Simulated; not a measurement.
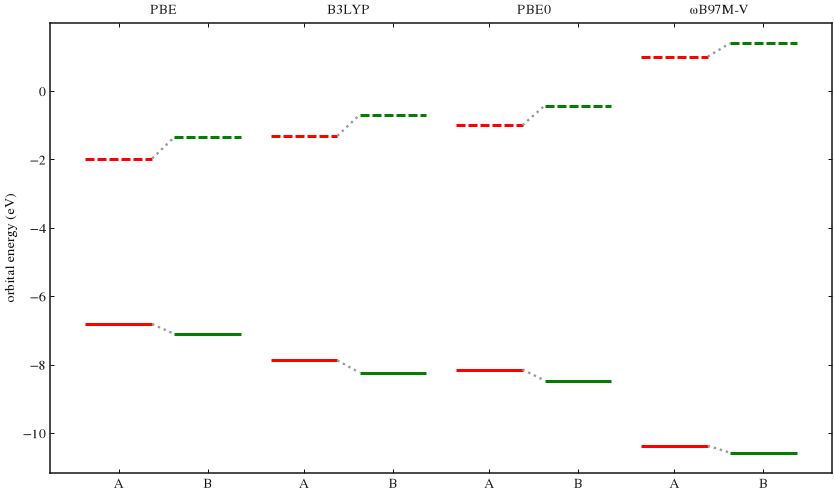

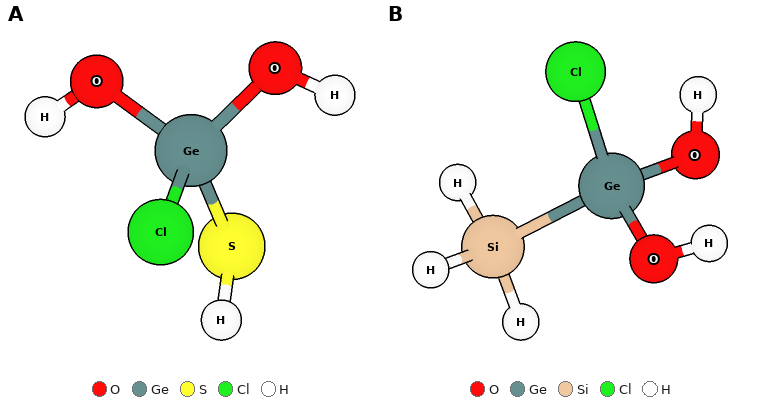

One change: A, GeH₃SO₂Cl (SMILES [OH][Ge]([OH])([SH])[Cl]), becomes B, GeSiH₅O₂Cl (SMILES [OH][Ge]([OH])([SiH3])[Cl]). SH on Ge is replaced by SiH₃. HOMO (solid) and LUMO (dashed) computed in def2-TZVPP at PBE0-D4/def2-TZVP geometries, both minima by their frequencies, gas phase. Empty levels above zero depend strongly on the basis.

### What does the change do to HOMO and LUMO?

PBE: the HOMO falls by 0.29 eV, the LUMO rises by 0.63 eV, and the separation goes from 4.84 to 5.76 eV. B3LYP: the HOMO falls by 0.36 eV, the LUMO rises by 0.62 eV, and the separation goes from 6.56 to 7.54 eV. PBE0: the HOMO falls by 0.32 eV, the LUMO rises by 0.57 eV, and the separation goes from 7.15 to 8.04 eV. ωB97M-V: the HOMO falls by 0.20 eV, the LUMO rises by 0.39 eV, and the separation goes from 11.38 to 11.97 eV.

### Do the functionals agree on the effect?

They agree on the direction for both levels; the HOMO shift lies between −0.36 and −0.20 eV and the LUMO shift between 0.39 and 0.63 eV, while the separations themselves differ by up to 6.5 eV between functionals.
